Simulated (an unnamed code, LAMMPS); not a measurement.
# A frame of amorphous polyacrylonitrile (as short chains C14N4H18) from 540 K (108 atoms): where an added charge goes, part 2 of 4

Aim: add and remove one electron in a frame of amorphous polyacrylonitrile (as short chains C14N4H18) from 540 K (108 atoms), with atoms held and relaxed, and read trapping energy and localisation.

unnamed code; Kohn-Sham DFT, PBE+D3(BJ), PAW (set soft_2), plane waves.

The cell: 42 C, 12 N and 54 H. The network of contacts between molecules at the start is that of the classical potential that made the cell. The Brillouin zone is sampled at Γ only, in a cell whose shortest periodic width is 11 Å.

So far. Step 2 (Single point at the start): The r.m.s. force at the start is 1.1 eV/Å. Step 3 (Relaxation): The relaxation converged after 48 steps, 7.25 eV below its start, with a largest force component of 0.030 eV/Å.

### Step 4. Single point at the relaxed geometry

One more single point at the end of the walk gives the fuller output and checks the residual forces.

Contents of input.yaml:

```yaml
crystal:
  lattice:
    - [10.87734, 0.0, 0.0]
    - [0.0, 10.87734, 0.0]
    - [0.0, 0.0, 10.87734]
  atoms:
    - { symbol: C, position: [0.69376, 0.335, 0.29833] }
    - { symbol: C, position: [0.73967, 0.2029, 0.28996] }
    - { symbol: C, position: [0.79621, 0.1712, 0.16322] }
    - { symbol: C, position: [0.84374, 0.0455, 0.16744] }
    - { symbol: "N", position: [0.87924, 0.94478, 0.17346] }
    - { symbol: C, position: [0.7047, 0.18754, 0.05599] }
    [... 96 atom lines left out ...]
    - { symbol: H, position: [0.02823, 0.5007, 0.80776] }
    - { symbol: H, position: [0.99406, 0.41084, 0.67755] }
    - { symbol: H, position: [0.12137, 0.54034, 0.54372] }
    - { symbol: H, position: [0.32513, 0.48853, 0.62873] }
    - { symbol: H, position: [0.26256, 0.46947, 0.77898] }
    - { symbol: H, position: [0.22005, 0.36727, 0.65919] }
kpoints:
  mp_grid: { grid: [1, 1, 1] }
hamiltonian:
  xc: pbe
  dispersion: d3bj
scf:
  occupations: { method: fermi_dirac, width: 0.025 }
output:
  forces: true
  stress: true
  populations: intrinsic
  dos:
    method: { smearing: { sigma: 0.15 } }
    de: 0.1
    projected: { site_lists: { C: [C], H: [H], "N": ["N"] } }
  eigenvalues: true
  write_density: true
  write_potential: true
  volumetric_format: npy
  elf: true
```

Launch:

```bash
> dft run input.yaml --threads 4 --pin off --max-ram 8192MiB --backend cpu --events-out ev --progress --plain --runs-dir out
```

Numbers of over 12 decimals in the logs are rounded to 6 here.

The log of the run:

```text
[...]
Crystal: 108 atoms, lattice volume = 1286.969 Å³
Basis set: ecut = 420 eV, 25269 PW (Γ), exchange–correlation on 150×150×150 points (8 copies of the dense FFT grid, shifted against one another)
Bands: 249, of which v1, the nominal top of the filled ones, is band 141 counted from 1 (140 counted from 0)
Symmetry: 1 space group operations
[...]
k-points: 1
[...]
SCF iter   1: F=—  HF=-16011.596321 eV  |F-HF|=—  |Δ(HF+E_count)|=         —  Δρ=4.07e-3  dr2=2.68e-1  ethr=1.77e-3  ⟨swp⟩=6.0  Hψ=1150  notcnv=0  defer=42
[...]
SCF iter  10: F=-16011.609116 eV  HF=-16011.609116 eV  |F-HF|=2.68e-8  |Δ(HF+E_count)|=   9.15e-8  Δρ=1.42e-6  dr2=3.30e-8  ethr=3.55e-11  ⟨swp⟩=17.0  Hψ=2090  notcnv=0
SCF 1 converged in 10 iterations: F = -16011.609116 eV  dr2 = 3.30e-8
[...]
WARN: The input density's exchange-correlation potential varies sharply where the density is thin. Do not read a vacuum level from v_tot or v_xc, or from such a field of the output density. On a cell that repeats whose density bears no net charge and no dipole along the vacuum's axis use v_es (v_loc + v_h of the components); [...]
SCF converged after 10 iterations
Free energy (F): -16011.609116 eV
[...]
Internal energy: -16011.609116 eV  (E = F + TS)
E sigma→0 (E₀):  -16011.609116 eV
Fermi energy:    0.375463 eV
[...]
--- Forces (eV/Å), atoms counted from 1 ---
  atom   1  C      0.01071828     0.00140397    -0.02607285
  atom   2  C     -0.00864192     0.01309602     0.00553604
  atom   3  C     -0.00002845    -0.00180174     0.00016489
  atom   4  C      0.00372279    -0.01649154    -0.00409078
  atom   5  N     -0.00869293     0.02541800    -0.00009876
  atom   6  C      0.00533797     0.00755768     0.01272254
  atom   7  C     -0.01371692    -0.00377271    -0.01355352
  atom   8  C      0.00538506     0.01419227    -0.00379803
  atom   9  N      0.00463549    -0.00585880     0.00211405
  atom  10  C      0.01661102     0.00560517     0.00274122
  atom  11  C     -0.01086574    -0.00610906     0.00054579
  atom  12  C     -0.01050978     0.00211724    -0.01367489
  atom  13  N      0.01158005    -0.00360042     0.01748173
  atom  14  C      0.00315321    -0.00486563    -0.00058471
[...]
atom 107  H      0.00088149     0.00162738    -0.00020753
  atom 108  H     -0.00057882    -0.00089957     0.00042161
  max |Σ_I F_I| component: 1.06e-4 eV/Å
--- Stress (GPa, compression-positive) ---
       -0.234012       0.035964      -0.004003
        0.035964      -0.461280      -0.019896
       -0.004004      -0.019896      -0.225062
  P = ⅓ Tr σ = -0.3068 GPa (-3.068 kbar)
--- Band table (eV) ---
[...]
--- intrinsic populations: 108 sites ---
  site symbol       q [e]
     0      C      4.5157
     1      C      4.3068
     2      C      4.1764
[...]
107      H      0.8061
  spilling = 0.000000 (of n_electrons = 282.000000)
```

Run time: 11 s. Hardware: 4 threads of Arm Neoverse V2, shared host; peak memory 1.3 GiB.

The program notes that the exchange-correlation potential is rough where the density is thin.

The run gave:

| Item | Value |
| --- | --- |
| free energy | -16011.6091 eV |
| free energy per atom | -148.2556 eV/atom |
| SCF cycles | 10 |
| pressure | -0.3068 GPa |
| r.m.s. force component | 0.00874 eV/Å |
| longest force | 0.04362 eV/Å |
| Fermi energy | 0.3755 eV |
| gap (highest filled to lowest empty level) | 6.304 eV |

Intrinsic-atomic-orbital charges by element and coordination:

| element | coordination | atoms | mean charge (e) | spread | least | most |
| --- | --- | --- | --- | --- | --- | --- |
| C | all | 42 | -0.168 | 0.231 | -0.527 | 0.177 |
| C | 2 | 12 | 0.158 | 0.008 | 0.149 | 0.177 |
| C | 4 | 30 | -0.299 | 0.122 | -0.527 | -0.176 |
| H | all | 54 | 0.192 | 0.0168 | 0.153 | 0.231 |
| N | all | 12 | -0.274 | 0.0063 | -0.285 | -0.261 |

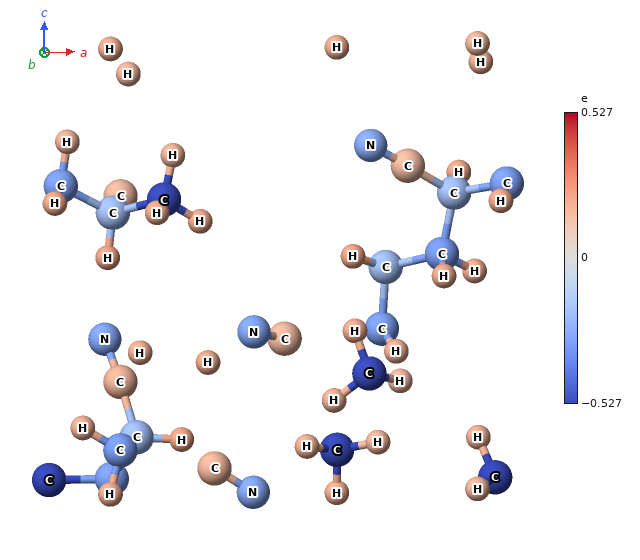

Atoms coloured by intrinsic-atomic-orbital charge. Drawn is a slice 4 Å thick, seen along the normal of the ac plane. Bonds to atoms that aren't drawn are left out.

States in the cell by windows of 1 eV, zero at the Fermi level; the larger projections on atomic orbitals stand beside the total:

| from (eV) | to (eV) | total | C p | N p | H s |
| --- | --- | --- | --- | --- | --- |
| -10 | -9 | 6.2 | 4.3 | 0.0 | 1.0 |
| -9 | -8 | 18.0 | 12.7 | 0.2 | 3.1 |
| -8 | -7 | 14.8 | 11.3 | 0.3 | 2.0 |
| -7 | -6 | 23.1 | 15.8 | 1.2 | 4.6 |
| -6 | -5 | 35.0 | 19.8 | 4.7 | 7.7 |
| -5 | -4 | 58.6 | 24.9 | 19.5 | 8.4 |
| -4 | -3 | 42.2 | 20.3 | 15.7 | 5.1 |
| -3 | -2 | 0.1 | 0.0 | 0.0 | 0.0 |
| -2 | 2 | 0.0 | 0.0 | 0.0 | 0.0 |
| 2 | 3 | 0.4 | 0.1 | 0.1 | 0.1 |
| 3 | 4 | 38.5 | 16.0 | 12.8 | 3.6 |
| 4 | 5 | 24.2 | 7.8 | 4.9 | 3.8 |

Between -19 and -10 eV lie 84 more states.

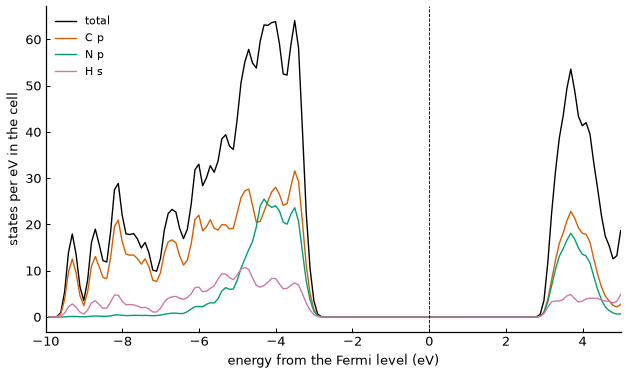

Total and projected density of states, with the broadening of the input.

The levels nearest the highest filled one (over half full), pooled over k-points and spins:

| level less the highest filled one (eV) | occupation |
| --- | --- |
| -0.269 | 2 |
| -0.235 | 2 |
| -0.224 | 2 |
| -0.172 | 2 |
| -0.131 | 2 |
| 0 | 2 |
| 6.30 | 0 |
| 6.38 | 0 |
| 6.45 | 0 |
| 6.51 | 0 |
| 6.58 | 0 |
| 6.59 | 0 |

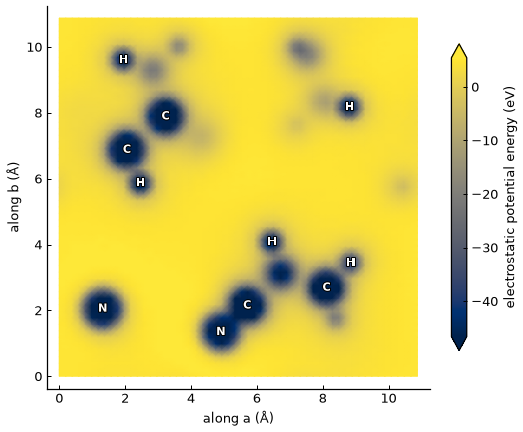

Electrostatic potential energy in the ab plane at fractional z = 0.357, with atoms of H and N and C within 0.2 Å of it. With pseudopotentials it is smooth inside the atoms' cores, unlike the true potential. The map starts off the cell's origin, so that atoms lie inside it.

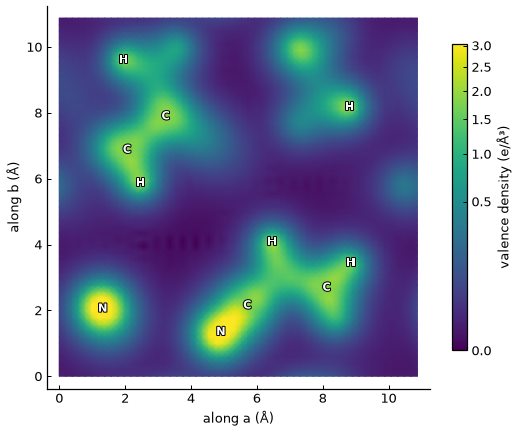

Valence density in the ab plane at fractional z = 0.357, with atoms of H and N and C within 0.2 Å of it. It is the smooth field of the valence electrons, not physical close to the nuclei. The map starts off the cell's origin, so that atoms lie inside it. The colour scale is stretched toward low values.

Between filled and empty levels lie 6.30 eV (at Γ alone); a semilocal functional tends to put such gaps too low. In a disordered cell it changes from sample to sample, and tail or defect levels can set it. Mean intrinsic-atomic-orbital charges: C -0.17, H +0.19, N -0.27 e. The largest share in the top eV of filled states is C p (47 % of the projected weight), and in the lowest eV of empty states C p (47 % of the projected weight).

### Step 5. An extra electron, atoms held

The electron count changes by one with the atoms held: a vertical process, on a uniform background, with spin and a narrow Fermi–Dirac smearing. Its energy against the neutral cell hangs on the program's zero of potential.

Contents of input.yaml:

```yaml
crystal:
  lattice:
    - [10.87734, 0.0, 0.0]
    - [0.0, 10.87734, 0.0]
    - [0.0, 0.0, 10.87734]
  atoms:
    [... the 108 atom lines of step 4 ...]
total_charge: -1
kpoints:
  mp_grid: { grid: [1, 1, 1] }
hamiltonian:
  xc: pbe
  dispersion: d3bj
scf:
  occupations: { method: fermi_dirac, width: 0.01 }
  lower_state_search: "off"
output:
  forces: true
  stress: true
  populations: true
  dos:
    method: { smearing: { sigma: 0.08 } }
    de: 0.1
    projected: { site_lists: { C: [C], H: [H], "N": ["N"] } }
  eigenvalues: true
  write_density: true
  write_potential: true
  volumetric_format: npy
magnetization:
  spin_polarized: true
  initial_magnetization: 1
```

The log of the run:

```text
[...]
Crystal: 108 atoms, lattice volume = 1286.969 Å³
Basis set: ecut = 420 eV, 25269 PW (Γ), exchange–correlation on 150×150×150 points (8 copies of the dense FFT grid, shifted against one another)
Bands: 250, of which v1, the nominal top of the filled ones, is band 142 counted from 1 (141 counted from 0)
Symmetry: 1 space group operations
[...]
k-points: 1
[...]
Starting moments: Σ|m| = 1 μB on 108 of 108 sites
[...]
SCF iter   1: F=—  HF=-16064.866615 eV  |F-HF|=—  |Δ(HF+E_count)|=         —  Δρ=5.45e-2 (↑5.39e-2 ↓5.45e-2)  dr2=1.62e2  dr2_m=2.48e-2  M=1.000 μB ∫|m|=1.009 μB  β_m=1.00  ethr=3.10e-3  ⟨swp⟩=6.0  Hψ=2308  notcnv=0  defer=39
[...]
spin=Collinear: Resta preconditioning applied to the charge; magnetization (m = ρ↑ − ρ↓) channel mixes plain (no charge-response kernel on spin).
SCF iter   2: F=—  HF=-16028.715951 eV  |F-HF|=—  |Δ(HF+E_count)|=         —  Δρ=3.45e-2 (↑3.44e-2 ↓3.45e-2)  dr2=5.92e1  dr2_m=1.59e-2  M=0.893 μB ∫|m|=0.946 μB  β_m=0.30  ethr=3.10e-3  ⟨swp⟩=2.0  Hψ=886  notcnv=0  defer=190
[...]
SCF iter   8: F=—  HF=-16008.075408 eV  |F-HF|=—  |Δ(HF+E_count)|=   1.70e-2  Δρ=5.59e-4 (↑5.59e-4 ↓5.20e-4)  dr2=8.82e-3  dr2_m=9.61e-4  M=0.652 μB ∫|m|=0.696 μB  β_m=0.30  ethr=9.80e-6  ⟨swp⟩=5.0  Hψ=637  notcnv=0  defer=183
[...]
spin-set hold released at iteration 8 (site moments contracting): the magnetisation degrees of freedom join the quasi-Newton model from the next iteration; the mixer history was flushed
SCF iter   9: F=—  HF=-16008.078085 eV  |F-HF|=—  |Δ(HF+E_count)|=   2.68e-3  Δρ=3.85e-4 (↑3.77e-4 ↓3.85e-4)  dr2=4.09e-3  dr2_m=4.92e-4  M=0.614 μB ∫|m|=0.658 μB  β_m=0.49  ethr=3.12e-6  ⟨swp⟩=3.0  Hψ=365  notcnv=0  defer=183
SCF iter  10: F=—  HF=-16008.081165 eV  |F-HF|=—  |Δ(HF+E_count)|=   3.08e-3  Δρ=3.03e-4 (↑3.03e-4 ↓2.19e-4)  dr2=3.86e-3  dr2_m=3.42e-4  M=0.563 μB ∫|m|=0.604 μB  β_m=0.61  ethr=1.45e-6  ⟨swp⟩=4.0  Hψ=582  notcnv=0  defer=183
[...]
SCF iter  28: F=-16008.082259 eV  HF=-16008.082259 eV  |F-HF|=2.74e-9  |Δ(HF+E_count)|=   2.95e-9  Δρ=3.38e-7 (↑3.38e-7 ↓2.14e-7)  dr2=3.99e-9  dr2_m=5.79e-10  M=0.127 μB ∫|m|=0.135 μB  β_m=0.84  ethr=1.00e-12  ⟨swp⟩=5.0  Hψ=2180  notcnv=0
SCF iter  29: F=-16008.082259 eV  HF=-16008.082259 eV  |F-HF|=8.22e-10  |Δ(HF+E_count)|=   4.64e-9  Δρ=1.18e-7 (↑1.18e-7 ↓1.18e-7)  dr2=1.69e-9  dr2_m=3.29e-11  M=0.124 μB ∫|m|=0.132 μB  ethr=1.00e-12  ⟨swp⟩=6.0  Hψ=2849  notcnv=0
SCF 1 converged in 29 iterations: F = -16008.082259 eV  dr2 = 1.69e-9
[...]
SCF converged after 29 iterations
Magnetization: 0.1244 μB (141.5622 up, 141.4378 down)
Absolute magnetization: 0.1324 μB (∫|ρ↑−ρ↓|, with the PAW one-centre terms)
[...]
Per-site moments (μB) at R_I (Å): [(0.000170789, 0.452720), (2.073716580929893e-5, 0.452550), (0.000214821, 0.455696), (0.000359037, 0.479931), (0.000592681, 0.479931), [...]
Free energy (F): -16008.082259 eV
[...]
Internal energy: -16008.068511 eV  (E = F + TS)
E sigma→0 (E₀):  -16008.075385 eV
Entropy (-TS):   -0.013748 eV (-0.127 meV/atom)
Fermi energy:    3.537839 eV
[...]
Σ components = -16008.082259   (vs F -16008.082259, Δ=0.00e0)
--- Forces (eV/Å), atoms counted from 1 ---
  atom   1  C      0.01633563    -0.02530171    -0.04028877
  atom   2  C     -0.01209779     0.01598028    -0.02352509
  atom   3  C      0.01844283    -0.11849694     0.01478950
  atom   4  C     -0.24031265     0.08612151    -0.03630813
[...]
atom 108  H     -0.00233105    -0.01648529    -0.00146983
  max |Σ_I F_I| component: 1.77e-5 eV/Å
--- Stress (GPa, compression-positive) ---
       -0.168014      -0.002653      -0.100474
       -0.002653      -0.407223       0.064526
       -0.100474       0.064526      -0.190970
  P = ⅓ Tr σ = -0.2554 GPa (-2.554 kbar)
--- Band table (eV) ---
[...]
--- Löwdin populations: 108 sites ---
  site symbol       q [e]    m [muB]
     0      C      4.4595     0.0008
     1      C      4.2541     0.0001
     2      C      4.1342     0.0008
[...]
107      H      0.7973     0.0003
  spilling = 0.013353 (of n_electrons = 283.000000)
```

Run time: 58 s. Hardware: 4 threads; peak memory 2 GiB.

An extra electron, atoms held: the energy stands 3.53 eV above that of the reference, with a moment of 0.12 μB. An odd electron should give 1 μB; this run ended with the carrier shared between both spins.

The levels nearest the highest filled one (over half full), pooled over k-points and spins:

| level less the highest filled one (eV) | occupation |
| --- | --- |
| -6.41 | 1 |
| -6.29 | 1 |
| -6.29 | 1 |
| 0 | 0.562 |
| 0.005 | 0.438 |
| 0.0842 | 0 |
| 0.0913 | 0 |
| 0.140 | 0 |

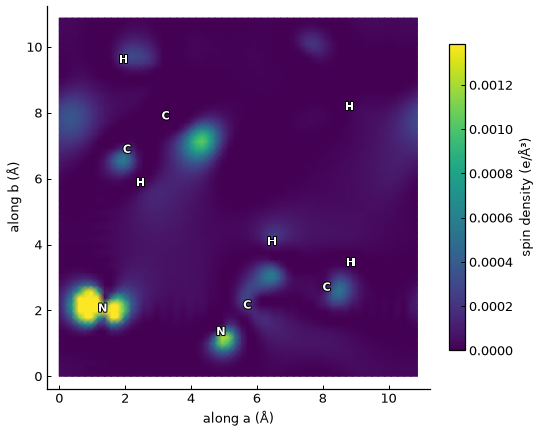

Spin density in the ab plane at fractional z = 0.357, with atoms of H and N and C within 0.2 Å of it. The map starts off the cell's origin, so that atoms lie inside it.

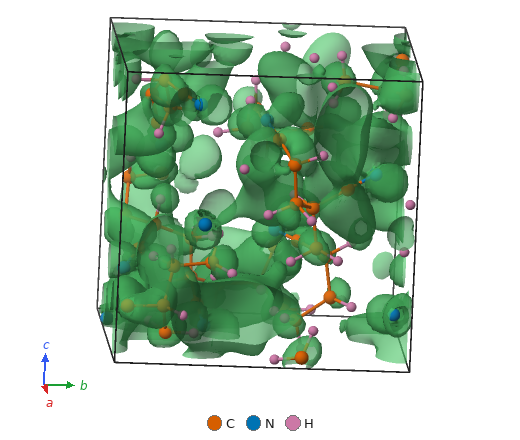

Surface of spin density = 1.3e-4 e/Å³, which holds about 70 % of the integral of its size. Bonds to atoms that aren't drawn are left out.

[end of part 2 of 4]

[Logs are printed without paths, hosts, clocks, repeated set-up lines and the standing remarks that a program may print on its own settings, such as how far it seeks lower states.]

[Hosts, paths, dates, database ids (printed as entryN), source tags and the programs' standing remarks are cut or masked in the printed files.]
